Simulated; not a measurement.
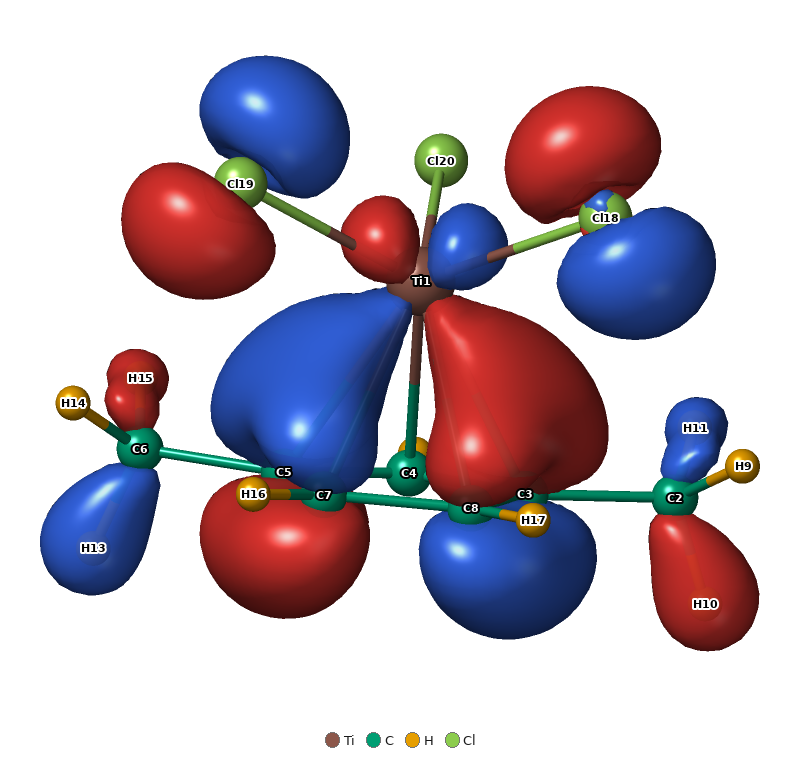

*C$_{7}$H$_{9}$Cl$_{3}$Ti. The HOMO at ±0.1 Å⁻³ᐟ² (red and blue are the two phases), seen at an oblique angle.*

Geometry: r2SCAN-D4/def2-SVP.

The calculation used RKS PBE0-D4/def2-TZVP.

```xyz
20

Ti    0.1199    0.2138   -1.4619
C     2.1028   -1.5710    0.5726
C     1.0226   -0.5394    0.5751
C    -0.3798   -0.7835    0.6072
C    -1.0758    0.4571    0.5511
C    -2.5575    0.6429    0.5227
C    -0.0857    1.4838    0.5007
C     1.1938    0.8761    0.5161
H     3.0107   -1.1908    0.0835
H     2.3637   -1.8573    1.6059
H     1.7808   -2.4811    0.0446
H    -0.8476   -1.7682    0.6113
H    -2.9580    0.6928    1.5503
H    -2.8291    1.5738    0.0041
H    -3.0530   -0.1959    0.0102
H    -0.2890    2.5501    0.3990
H     2.1504    1.3914    0.4283
Cl    2.1338    0.3373   -2.3975
Cl   -1.0577    1.8295   -2.4361
Cl   -0.7454   -1.6615   -2.2870
```

Question: Describe this orbital and give its energy.

Answer: By Hirshfeld shares it lies mainly on C3 (about 15 %), C5 (about 15 %), Ti1 (about 10 %), Cl18 (about 10 %), Cl19 (about 10 %), C7 (about 10 %) and C8 (about 10 %). Its energy is −7.46 eV.

Cost: the PBE0-D4/def2-TZVP single point behind this (20 atoms in its input) took 17 s of wall time on 6 threads of Intel Xeon 6975P-C. Launch command: `dft run in.yaml --threads 6 --pin off --events-out ev --progress --plain --max-ram 7833MiB`. The host was shared, and the program was a development build.
